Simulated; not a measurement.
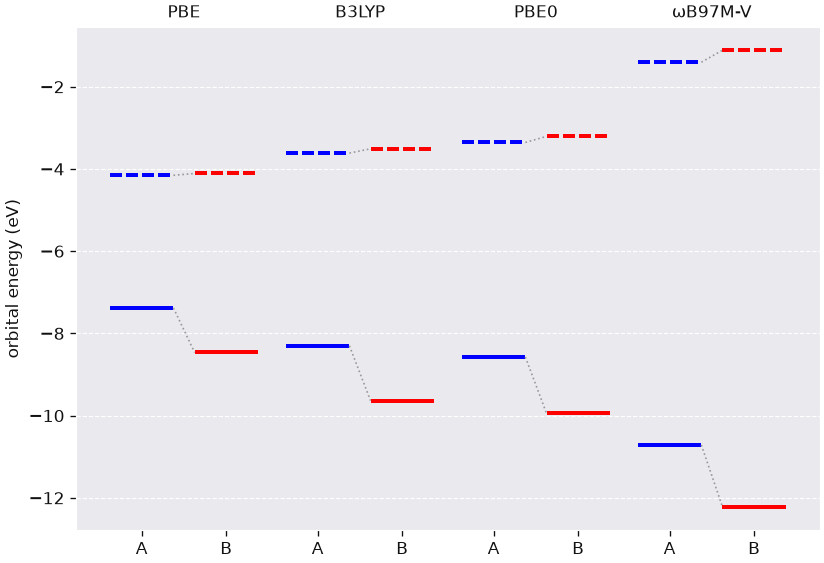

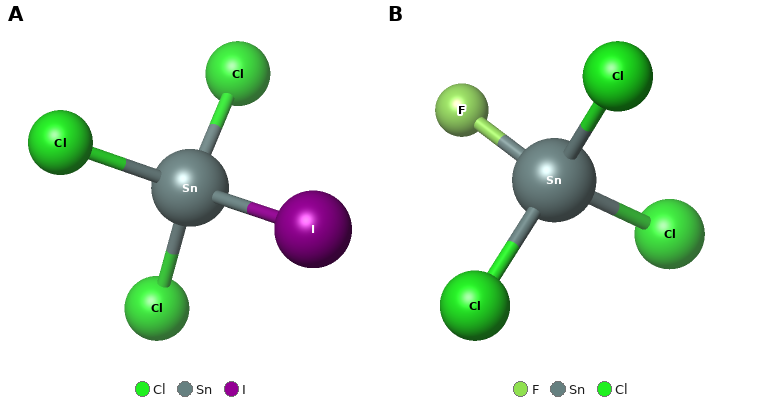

One change: A, SnICl₃ (SMILES [Cl][Sn]([Cl])([Cl])[I]), becomes B, SnCl₃F (SMILES [F][Sn]([Cl])([Cl])[Cl]). I on Sn is replaced by F. HOMO (solid) and LUMO (dashed) computed in def2-TZVPP at PBE0-D4/def2-TZVP geometries, both minima by their frequencies, gas phase.

Q: What does the change do to HOMO and LUMO?

A: PBE: the HOMO falls by 1.08 eV, the LUMO rises by 0.04 eV, and the separation goes from 3.23 to 4.35 eV. B3LYP: the HOMO falls by 1.33 eV, the LUMO rises by 0.10 eV, and the separation goes from 4.69 to 6.13 eV. PBE0: the HOMO falls by 1.37 eV, the LUMO rises by 0.15 eV, and the separation goes from 5.22 to 6.74 eV. ωB97M-V: the HOMO falls by 1.51 eV, the LUMO rises by 0.29 eV, and the separation goes from 9.31 to 11.11 eV.

Q: Do the functionals agree on the effect?

A: They agree on the direction for both levels; the HOMO shift lies between −1.51 and −1.08 eV and the LUMO shift between 0.04 and 0.29 eV, while the separations themselves differ by up to 6.8 eV between functionals.

Note: core potentials past krypton; spin-orbit coupling is left out, and with Sn and I it can shift these values.
